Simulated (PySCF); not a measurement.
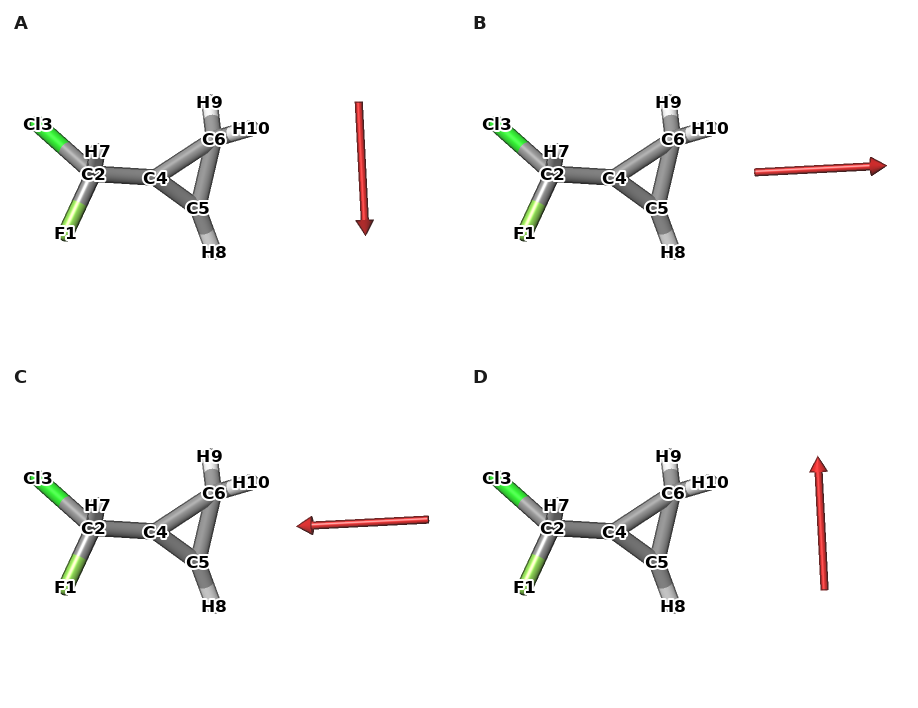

The same molecule four times, each with an arrow. The computed structure is the end point of a GFN2-xTB optimisation. No frequency run is at hand to confirm it as a minimum. Properties computed with PBE0/def2-SVPD, gas phase (PySCF 2.14.0).

Which arrow points along the dipole moment, from the negative to the positive end?

B. The dipole moment is 2.01 D; it points from the side of Cl3 to the side of H10 (the outermost atoms at the two ends).

The TDDFT PBE0/def2-SVPD run behind this (10 atoms in its input) needed 13 s of wall time on one thread of Intel Xeon Platinum 8488C, with a peak memory of 0.71 GiB. The host was shared with other jobs.
